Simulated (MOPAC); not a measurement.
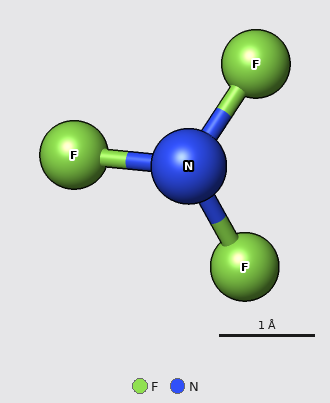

The structure (ball-and-stick view, seen at a tilt). Bond lengths as drawn: F–N 1.35 Å.

## NF₃: frequency calculation

- system: NF₃, SMILES FN(F)F
- method: PM3, closed shell (MOPAC 23.2.5)

The geometry was optimised with PM3.

Input (f3n.mop)
```
FORCE THERMO(200,600,200) CHARGE=0 PM3 AUX(PRECISION=6) T=10M THREADS=1
F3N charge 0

F      0.656683 +1    -0.000256 +1     1.056225 +1
N      0.321509 +1    -0.062413 +1    -0.253972 +1
F     -0.632411 +1    -1.020313 +1    -0.326911 +1
F     -0.327692 +1     1.098672 +1    -0.505434 +1
```

Run as:
```bash
mopac f3n.mop
```

Log
```
MOPAC v23.2.5
PM3 CALCULATION RESULTS

 *  PM3        - The PM3 Hamiltonian to be used
 *
 *
 *
 *                 CHARGE ON SYSTEM = 0
 *
 *
 *
 *  FORCE      - FORCE CALCULATION SPECIFIED
 *  THREADS=1  - MULTI-THREADING NOT USED
 *  AUX        - OUTPUT AUXILIARY INFORMATION
 *  THERMO     - THERMODYNAMIC QUANTITIES TO BE CALCULATED
FORCE THERMO(200,600,200) CHARGE=0 PM3 AUX(PRECISION=6) T=10M THREADS=1
 F3N charge 0

   ATOM   CHEMICAL          X               Y               Z
  NUMBER   SYMBOL      (ANGSTROMS)     (ANGSTROMS)     (ANGSTROMS)

     1       F          0.65668300  *  -0.00025600  *   1.05622500  *
     2       N          0.32150900  *  -0.06241300  *  -0.25397200  *
     3       F         -0.63241100  *  -1.02031300  *  -0.32691100  *
     4       F         -0.32769200  *   1.09867200  *  -0.50543400  *

          CARTESIAN COORDINATES

    NO.       ATOM           X           Y           Z

     1         F          0.6567     -0.0003      1.0562
     2         N          0.3215     -0.0624     -0.2540
     3         F         -0.6324     -1.0203     -0.3269
     4         F         -0.3277      1.0987     -0.5054

           Empirical Formula: N F3  =     4 atoms

      MOLECULAR POINT GROUP   :   C3v

      RHF CALCULATION, NO. OF DOUBLY OCCUPIED LEVELS = 13

          HEAT OF FORMATION =     -24.431956 KCALS/MOLE

          CARTESIAN COORDINATE DERIVATIVES

   NUMBER  ATOM         X            Y            Z

     1       F      0.014745     0.002531    -0.001742
     2       N     -0.016478    -0.012247     0.003948
     3       F      0.000439    -0.020593     0.020471
     4       F      0.001294     0.030309    -0.022677

 DIPOLE           X         Y         Z       TOTAL
 POINT-CHG.     0.340    -0.444    -0.639     0.849
 HYBRID        -0.445     0.580     0.836     1.111
 SUM           -0.105     0.137     0.197     0.262

          GRADIENT NORM =   0.05424

          MOLECULAR WEIGHT =   71.00

          ROTATIONAL CONSTANTS IN CM(-1)

          A =    0.35755041   B =    0.35749643   C =    0.19226025

           PRINCIPAL MOMENTS OF INERTIA IN UNITS OF 10**(-40)*GRAM-CM**2

          A =       78.2904   B =       78.3022   C =      145.5982

          ORIENTATION OF MOLECULE IN FORCE CALCULATION

    NO.       ATOM         X         Y         Z

     1          F      -1.1793   -0.2276   -0.3278
     2          N       0.1745   -0.2276   -0.3278
     3          F       0.5253    1.0800   -0.3278
     4          F       0.5253   -0.6846    0.8973

    FIRST DERIVATIVES WILL BE USED IN THE CALCULATION OF SECOND DERIVATIVES

          ESTIMATED TIME TO COMPLETE CALCULATION =        0.00 SECONDS

    FOR POINT-GROUP C3v  THERE ARE   6 UNIQUE SYMMETRY FUNCTIONS.

 STEP:   1 TIME =     0.01 SECS, INTEGRAL =      0.01 TIME LEFT:    599.99
 STEP:   2 TIME =     0.00 SECS, INTEGRAL =      0.01 TIME LEFT:    599.99
 STEP:   3 TIME =     0.00 SECS, INTEGRAL =      0.01 TIME LEFT:    599.99
 STEP:   4 TIME =     0.01 SECS, INTEGRAL =      0.02 TIME LEFT:    599.98
 STEP:   5 TIME =     0.00 SECS, INTEGRAL =      0.02 TIME LEFT:    599.98
 STEP:   6 TIME =     0.00 SECS, INTEGRAL =      0.02 TIME LEFT:    599.98
 STEP:   7                       INTEGRAL =      0.02 TIME LEFT:    599.98
 STEP:   8                       INTEGRAL =      0.02 TIME LEFT:    599.98
 STEP:   9                       INTEGRAL =      0.02 TIME LEFT:    599.98
 STEP:  10                       INTEGRAL =      0.02 TIME LEFT:    599.98
 STEP:  11                       INTEGRAL =      0.02 TIME LEFT:    599.98
 STEP:  12                       INTEGRAL =      0.02 TIME LEFT:    599.98

(To convert to Hartree/Bohr^2, multiply by (10^(-21) x N x a0^2)/(4.184 x 627.51) =  0.0642)

           FORCE MATRIX IN MILLIDYNES/ANGSTROM

                  F  1       N  2       F  3       F  4
 ------------------------------------------------------
     F    1   7.326661
     N    2   5.936365  12.272885
     F    3   1.453423   5.937217   7.326661
     F    4   1.452913   5.937325   1.452913   7.326661

          HEAT OF FORMATION =     -24.431956 KCALS/MOLE

          ZERO POINT ENERGY       7.182 KCAL/MOL

           NORMAL COORDINATE ANALYSIS (Total motion = 1 Angstrom)

   Root No.       1         2         3         4         5         6

                 1 E       1 E       1 A1      2 A1      2 E       2 E

                 461.9     461.9     583.0    1139.9    1188.7    1188.7

           1   -0.1843   -0.0337   -0.1533    0.2096    0.0038   -0.2550
           2   -0.1168    0.2404   -0.0902   -0.0044   -0.0073    0.0018
           3   -0.0694   -0.1944   -0.1299   -0.0064    0.0050    0.0028
           4   -0.1677   -0.0306   -0.1360   -0.1486   -0.0067    0.4484
           5   -0.0144   -0.1580    0.1773    0.1937    0.4259    0.1176
           6   -0.0793    0.0934    0.2554    0.2790   -0.2993    0.1572
           7    0.1947   -0.1945    0.1268   -0.0500   -0.0551   -0.0385
           8   -0.1174   -0.1305    0.1247   -0.2036   -0.2264   -0.1249
           9    0.2031    0.0371   -0.1299   -0.0063    0.0001   -0.0054
          10    0.1133    0.2507    0.1268   -0.0501    0.0562   -0.0371
          11    0.2448    0.0066   -0.1653    0.0652   -0.0803    0.0364
          12   -0.0752    0.0884    0.0714   -0.1930    0.2156   -0.1133

           MASS-WEIGHTED COORDINATE ANALYSIS (NORMAL COORDINATES)

   Root No.       1         2         3         4         5         6

                 1 E       1 E       1 A1      2 A1      2 E       2 E

                 461.9     461.9     583.0    1139.9    1188.7    1188.7

           1   -0.3693   -0.0666   -0.3194    0.4340    0.0045   -0.4869
           2   -0.2327    0.4821   -0.1879   -0.0091   -0.0130    0.0035
           3   -0.1400   -0.3890   -0.2706   -0.0131    0.0090    0.0053
           4   -0.2886   -0.0520   -0.2433   -0.2641   -0.0068    0.7352
           5   -0.0254   -0.2717    0.3172    0.3443    0.6575    0.1895
           6   -0.1360    0.1609    0.4569    0.4959   -0.4601    0.2600
           7    0.3889   -0.3906    0.2641   -0.1036   -0.0993   -0.0731
           8   -0.2358   -0.2609    0.2598   -0.4215   -0.4076   -0.2365
           9    0.4069    0.0733   -0.2706   -0.0131    0.0001   -0.0104
          10    0.2282    0.5017    0.2642   -0.1036    0.1006   -0.0713
          11    0.4903    0.0120   -0.3443    0.1351   -0.1439    0.0703
          12   -0.1501    0.1775    0.1488   -0.3995    0.3859   -0.2181

          DESCRIPTION OF VIBRATIONS

 VIBRATION          2    1E          ATOM PAIR     ENERGY CONTRIBUTION    RADIAL
 FREQUENCY           461.91         F 1 -- F 4         +19.4% ( 85.8%)     88.3%
 TRANSITION DIPOLE   0.7489         F 1 -- F 3         +19.3% ( 85.6%)     57.8%
 TRAVEL (Ang.)       0.1628         F 3 -- F 4         +19.1% ( 85.2%)      3.1%
 REDUCED MASS        5.5062         F 1 -- N 2         +18.6% ( 84.0%)      0.0%
 EFFECTIVE MASS     18.6181         N 2 -- F 4         +13.3% ( 71.0%)      1.0%
 FORCE CONSTANT      0.6922         N 2 -- F 3         +10.4% ( 62.7%)      4.9%

 VIBRATION          3    1A1         ATOM PAIR     ENERGY CONTRIBUTION    RADIAL
 FREQUENCY           582.96         F 1 -- N 2         +18.7% ( 85.5%)      0.7%
 TRANSITION DIPOLE   1.2623         N 2 -- F 4         +18.7% ( 85.5%)      0.7%
 TRAVEL (Ang.)       0.1616         N 2 -- F 3         +18.7% ( 85.5%)      0.7%
 REDUCED MASS        4.4276         F 3 -- F 4         +14.6% ( 75.7%)    100.0%
 EFFECTIVE MASS     17.3027         F 1 -- F 3         +14.6% ( 75.7%)    100.0%
 FORCE CONSTANT      0.8865         F 1 -- F 4         +14.6% ( 75.7%)    100.0%

 VIBRATION          4    2A1         ATOM PAIR     ENERGY CONTRIBUTION    RADIAL
 FREQUENCY          1139.93         F 1 -- N 2         +22.7% ( 67.8%)     55.9%
 TRANSITION DIPOLE   1.1659         N 2 -- F 4         +22.7% ( 67.8%)     55.9%
 TRAVEL (Ang.)       0.1126         N 2 -- F 3         +22.7% ( 67.8%)     55.9%
 REDUCED MASS        4.6679         F 1 -- F 4         +10.6% ( 46.2%)    100.0%
 EFFECTIVE MASS     16.7537         F 1 -- F 3         +10.6% ( 46.2%)    100.0%
 FORCE CONSTANT      3.5737         F 3 -- F 4         +10.6% ( 46.2%)    100.0%

 VIBRATION          6    2E          ATOM PAIR     ENERGY CONTRIBUTION    RADIAL
 FREQUENCY          1188.69         F 1 -- N 2         +37.9% ( 90.8%)     93.8%
 TRANSITION DIPOLE   3.3849         N 2 -- F 3         +24.3% ( 72.7%)     42.5%
 TRAVEL (Ang.)       0.0900         N 2 -- F 4         +24.0% ( 72.3%)     40.5%
 REDUCED MASS        7.0108         F 1 -- F 3          +5.5% ( 34.5%)     14.5%
 EFFECTIVE MASS     15.7006
 FORCE CONSTANT      5.8365

      SYMMETRY NUMBER FOR POINT-GROUP C3v =  3

          SYSTEM IS A GROUND STATE

 F3N charge 0

          MOLECULE IS NOT LINEAR

          THERE ARE  6 GENUINE VIBRATIONS IN THIS SYSTEM
          THIS THERMODYNAMICS CALCULATION IS LIMITED TO
          MOLECULES WHICH HAVE NO INTERNAL ROTATIONS

                    CALCULATED THERMODYNAMIC PROPERTIES
                                          *
   TEMP. (K)   PARTITION FUNCTION   H.O.F.    ENTHALPY  HEAT CAPACITY ENTROPY
                                   KCAL/MOL   CAL/MOLE    CAL/K/MOL  CAL/K/MOL

 298.00  VIB.     0.1350D+01                   459.7023     4.4066     2.1384
         ROT.     0.1123D+05                   888.2803     2.9808    21.5149
         INT.     0.1516D+05                  1347.9826     7.3874    23.6533
         TRA.     0.5784D+27                  1480.4672     4.9680    38.6949
         TOT.                      -24.432    2828.4498    12.3554    62.3482

 200.00  VIB.     0.1093D+01                   126.5169     2.3390     0.8100
         ROT.     0.6177D+04                   596.1613     2.9808    20.3262
         INT.     0.6754D+04                   722.6782     5.3198    21.1362
         TRA.     0.3180D+27                   993.6021     4.9680    36.7138
         TOT.                      -25.544    1716.2803    10.2878    57.8500

 400.00  VIB.     0.1816D+01                  1003.1718     6.1799     3.6940
         ROT.     0.1747D+05                  1192.3226     2.9808    22.3923
         INT.     0.3173D+05                  2195.4943     9.1607    26.0864
         TRA.     0.8995D+27                  1987.2043     4.9680    40.1574
         TOT.                      -23.078    4182.6986    14.1287    66.2438

 600.00  VIB.     0.3568D+01                  2493.6718     8.4919     6.6841
         ROT.     0.3210D+05                  1788.4838     2.9808    23.6010
         INT.     0.1145D+06                  4282.1556    11.4727    30.2850
         TRA.     0.1652D+28                  2980.8064     4.9680    42.1718
         TOT.                      -19.997    7262.9620    16.4407    72.4568

   *: NOTE: HEATS OF FORMATION ARE RELATIVE TO THE
            ELEMENTS IN THEIR STANDARD STATE AT 298K
              (=  Standard Enthalpy of Formation).

            Hvib:  Zero-point energy is not included.
                   frequencies of less than zero cm-1 are not included.
            Hrot = (3/2)RT
            Htra = (3/2)RT + pV = (5/2)RT

            Heat capacity is Cp, not Cv

           FORCE CONSTANT IN CARTESIAN COORDINATES (Millidynes/A)

    ATOM   CHEMICAL       X               Y               Z
   NUMBER   SYMBOL  FORCE CONSTANT  FORCE CONSTANT  FORCE CONSTANT

      1       F        7.213192        0.823066        0.691111
      2       N        7.368222        7.143576        6.556797
      3       F        1.387755        6.648478        0.691136
      4       F        1.387949        1.696759        5.642661

 *                    *
 * JOB ENDED NORMALLY *
 *                    *

 TOTAL JOB TIME:             0.02 SECONDS

 == MOPAC DONE ==
```

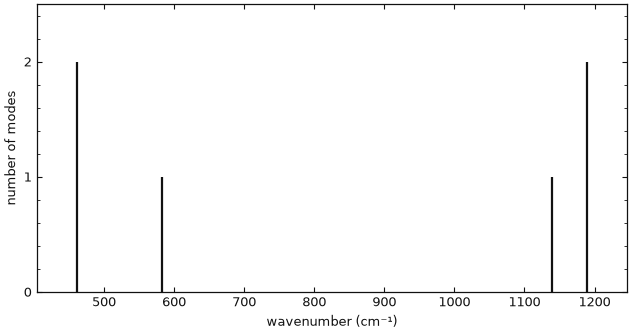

Harmonic vibrational wavenumbers from the force constants; neighbouring modes closer than 3 cm⁻¹ are counted in one stick. 6 modes from 462 to 1189 cm⁻¹, none imaginary.

Results in brief

| quantity | value |
| --- | --- |
| outcome | converged |
| heat of formation | −24.43 kcal/mol |
| basis functions | 16 |
| zero-point energy | 0.011446 hartree |
| wavenumbers, lowest and highest | 462 and 1189 cm⁻¹ |
| hardware | 1 thread of Arm Neoverse N1, 98 GiB of memory available, shared host |
| peak memory | 0.08 GiB |

MOPAC's energies along a path are heats of formation.
